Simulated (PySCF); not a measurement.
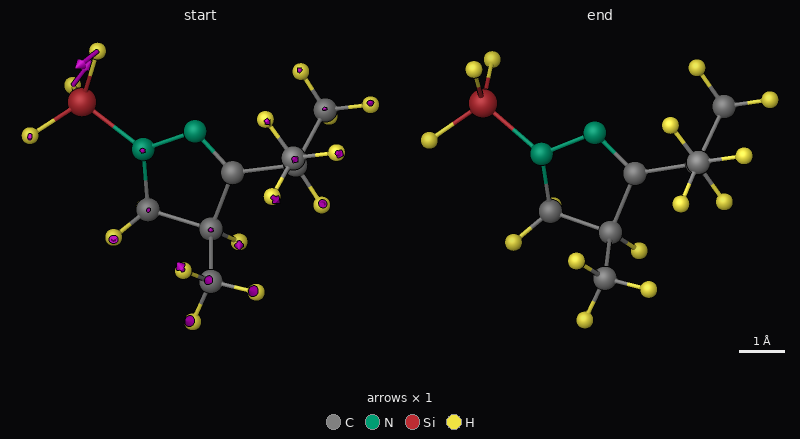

The structure of C$_{7}$H$_{16}$N$_{2}$Si before (left) and after (right) a relaxation, at one scale. The purple arrows give the displacements, at their true length.

A ball-and-stick model, seen at a tilt.

The start comes from GFN2-xTB. Its atoms were then displaced at random by about 0.01 Å.

Computed with PBE0-D3(BJ)/def2-SVP geometry optimisation, gas phase in PySCF 2.14.0, density-fitted response routines. 

**Summarise the run.**

The largest moves after the best rigid fit, 0.79 Å, are those of H atoms. By element the largest moves are H 0.79 Å, C 0.27 Å, N 0.13 Å, Si 0.04 Å. Some distances before and after: C–H 1.046 → 1.100 Å, C–H 1.066 → 1.102 Å, H–Si 1.468 → 1.499 Å, C–C 1.488 → 1.519 Å. Bond angles that change, for instance: N–Si–H 103.4° → 109.8°, N–N–Si 122.4° → 118.0°, H–Si–H 113.0° → 108.6°. Among other motions, torsion angles change about N–Si by about 30°. The energy falls by 33.3 kJ/mol in 14 geometry steps. The run took 8.1 min on 1 thread of Arm Neoverse V1 (shared host).
